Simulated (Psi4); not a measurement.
# UCCSD(T)/def2-TZVPPD run of NH2 (SMILES [NH2])

What is the vertical doublet–quartet gap of NH2 at UCCSD(T)/def2-TZVPPD? 

The calculation is run with Psi4 1.11.

## 1. The system as given

NH2 has 3 atoms, charge 0, and is taken as a doublet. SMILES: `[NH2]`. The shape is that of a PBE0-D4/def2-TZVP optimisation.

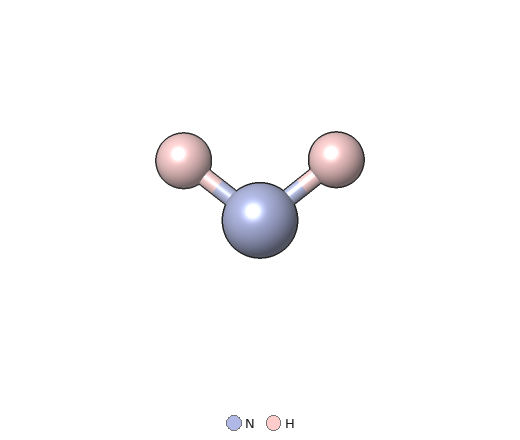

Viewed from a chosen angle; nitrogen light blue, hydrogen pink.

## 2. A single-point energy at UCCSD(T)/def2-TZVPPD

File calc.in:

```
memory 2.2 GB

molecule mol {
  0 2
  N      0.63700778    -0.37796412     0.31403469
  H      0.24708169     1.52296808     0.30127904
  H     -0.88408947    -1.14498506    -0.61529483
  units au
  symmetry c1
}

set {
  basis def2-TZVPPD
  reference uhf
  puream true
  e_convergence 1e-09
  d_convergence 1e-08
  scf_type pk
  num_frozen_docc 1
  maxiter 100
}

e_tot = energy('ccsd(t)')
```

Command:

```console
$ psi4 -i calc.in -o calc.out -n 1
```

calc.out:

```text
[...]
  Running in c1 symmetry.
[...]
  Nuclear repulsion =    7.543471866975348
[...]
  Multiplicity = 2
[...]
  Nalpha       = 5
  Nbeta        = 4
[...]
    Number of basis functions: 71
[...]
   @UHF iter   1:   -55.55233423257697   -7.07889e-01   3.70210e-03 DIIS/ADIIS
[...]
   @UHF iter  12:   -55.58940236172768   -1.67688e-12   3.12326e-09 DIIS
[...]
   @S^2 Observed:                7.596503499E-01
[...]
    Orbital Energies [Eh]
    ---------------------
    Alpha Occupied:
       1A    -15.596370     2A     -1.164206     3A     -0.645745
       4A     -0.515921     5A     -0.507551
    Alpha Virtual:
       6A      0.084000     7A      0.163157     8A      0.195742
       9A      0.202854    10A      0.237551    11A      0.255675
      12A      0.258302    13A      0.323439    14A      0.391076
      15A      0.399585    16A      0.410466    17A      0.459230
      18A      0.539762    19A      0.548338    20A      0.694890
      21A      0.708135    22A      0.743263    23A      0.768432
      24A      0.847848    25A      0.927993    26A      1.058288
[...]
  @UHF Final Energy:   -55.58940236172768
   => Energetics <=
    Nuclear Repulsion Energy =              7.5434718669753478
    One-Electron Energy =                 -90.1438932848743377
    Two-Electron Energy =                  27.0110190561713033
    Total Energy =                        -55.5894023617276787
  UHF NO Occupations:
  HONO-2 :    3  A 1.9990073
  HONO-1 :    4  A 1.9968744
[...]
 Multipole Moments:
 ------------------------------------------------------------------------------------
     Multipole            Electronic (a.u.)      Nuclear  (a.u.)        Total (a.u.)
 ------------------------------------------------------------------------------------
 L = 1.  Multiply by 2.5417464519 to convert [e a0] to [Debye]
 Dipole X            :          0.2692036           -0.9230241           -0.6538205
 Dipole Y            :         -0.1440831            0.4940110            0.3499279
 Dipole Z            :         -0.0000000            0.0000000           -0.0000000
 Magnitude           :                                                    0.7415732
[...]
      * MP2 total energy                      =  -55.774757046767569
[...]
      * CCSD total energy                     =  -55.792236068415583
[...]
      * CCSD(T) total energy                     =  -55.798129839714349
[...]
```

Run time: 88 s. Hardware: 1 thread of Intel Xeon at 2.50GHz (Skylake/Cascade Lake), shared host; peak memory 0.51 GiB.

## 3. The quartet at the same level

File calc.inp:

```
memory 2.2 GB

molecule molecule1 {
  0 4
  N
  H 1 R2
  H 1 R3 2 A3

  R2 = 1.026897
  R3 = 1.026892
  A3 = 103.0934
  symmetry c1
  no_reorient
  no_com
}

set globals {
  basis def2-TZVPPD
  reference uhf
  puream true
  e_convergence 1e-09
  d_convergence 1e-08
  scf_type pk
  num_frozen_docc 1
  maxiter 100
}

result, w = energy('ccsd(t)', return_wfn=True)
```

Command:

```console
$ psi4 -i calc.inp -o calc.out -n 1
```

calc.out:

```text
[...]
  Running in c1 symmetry.
[...]
  Nuclear repulsion =    7.543469834310265
[...]
  Multiplicity = 4
[...]
  Nalpha       = 6
  Nbeta        = 3
[...]
    Number of basis functions: 71
[...]
   @UHF iter   1:   -55.31625511502185   -4.71810e-01   3.28141e-03 DIIS/ADIIS
[...]
   @UHF iter  12:   -55.35391680964905   -3.09086e-12   5.57808e-09 DIIS
[...]
   @S^2 Observed:                3.759823867E+00
[...]
    Orbital Energies [Eh]
    ---------------------
    Alpha Occupied:
       1A    -15.816882     2A     -1.385428     3A     -0.817990
       4A     -0.807703     5A     -0.725803     6A     -0.152823
    Alpha Virtual:
       7A      0.097596     8A      0.115852     9A      0.150220
      10A      0.199035    11A      0.202568    12A      0.232156
      13A      0.275847    14A      0.316334    15A      0.328549
      16A      0.341956    17A      0.397328    18A      0.477231
      19A      0.479575    20A      0.585019    21A      0.605845
      22A      0.649973    23A      0.691094    24A      0.750721
      25A      0.849385    26A      0.981630    27A      1.037083
[...]
  @UHF Final Energy:   -55.35391680964905
   => Energetics <=
    Nuclear Repulsion Energy =              7.5434698343102653
    One-Electron Energy =                 -88.4796357070441672
    Two-Electron Energy =                  25.5822490630848627
    Total Energy =                        -55.3539168096490499
  UHF NO Occupations:
  HONO-2 :    4  A 1.0000000
  HONO-1 :    5  A 1.0000000
[...]
 Multipole Moments:
 ------------------------------------------------------------------------------------
     Multipole            Electronic (a.u.)      Nuclear  (a.u.)        Total (a.u.)
 ------------------------------------------------------------------------------------
 L = 1.  Multiply by 2.5417464519 to convert [e a0] to [Debye]
 Dipole X            :          1.3528081           -0.8198494            0.5329587
 Dipole Y            :          1.0743140           -0.6510514            0.4232626
 Dipole Z            :          0.0000000            0.0000000            0.0000000
 Magnitude           :                                                    0.6805852
[...]
      * MP2 total energy                      =  -55.499460129611776
[...]
      * CCSD total energy                     =  -55.519569410969829
[...]
      * CCSD(T) total energy                     =  -55.524160981717458
[...]
```

It took 99 s on 1 thread of Intel Xeon at 2.50GHz (Skylake/Cascade Lake), shared host; peak memory 0.53 GiB.

## 4. Outcome

Level: UCCSD(T)/def2-TZVPPD, 1 core orbital frozen.

| quantity | value |
| --- | --- |
| doublet: total energy | -55.79813 Eh |
| doublet: HOMO energy (Hartree–Fock orbitals) (highest over α and β) | -12.60 eV |
| doublet: LUMO energy (Hartree–Fock orbitals) (lowest over α and β) | 2.29 eV |
| doublet: correlation energy (1 core orbital frozen) | -208.7 mEh |
| doublet: (T) correction | -5.89 mEh |
| doublet: ⟨S²⟩ of the reference determinant | 0.760 |
| doublet: T1 diagnostic | 0.014 |
| quartet: total energy | -55.52416 Eh |
| quartet: HOMO energy (Hartree–Fock orbitals) (highest over α and β) | -4.16 eV |
| quartet: LUMO energy (Hartree–Fock orbitals) (lowest over α and β) | -2.08 eV |
| quartet: correlation energy (1 core orbital frozen) | -170.2 mEh |
| quartet: (T) correction | -4.59 mEh |
| quartet: ⟨S²⟩ of the reference determinant | 3.760 |
| quartet: T1 diagnostic | 0.024 |
| vertical energy of the quartet above the doublet | 7.455 eV |

**Reading.** At this shape the quartet lies 7.46 eV (719 kJ/mol) above the doublet. The triples (doublet) make up 2.8 % of the correlation energy. The triples (quartet) make up 2.7 % of the correlation energy.
